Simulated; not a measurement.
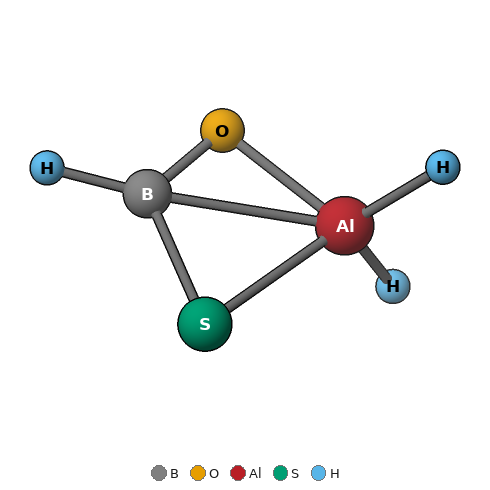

State: charge −1, singlet. The computed structure is the end point of a PBE-D4/def2-SVPD optimisation. No frequency run is at hand to confirm it as a minimum. Level of theory: RKS PBE-D4/def2-SVPD.

Q: What is the dispersion correction?

A: −18.4 kJ/mol.

Timing: the run behind this (7 atoms in its input) took 36 s of wall time on 2 threads of AMD EPYC 7B13. The host was shared, so the time is rough. The program was a development build.
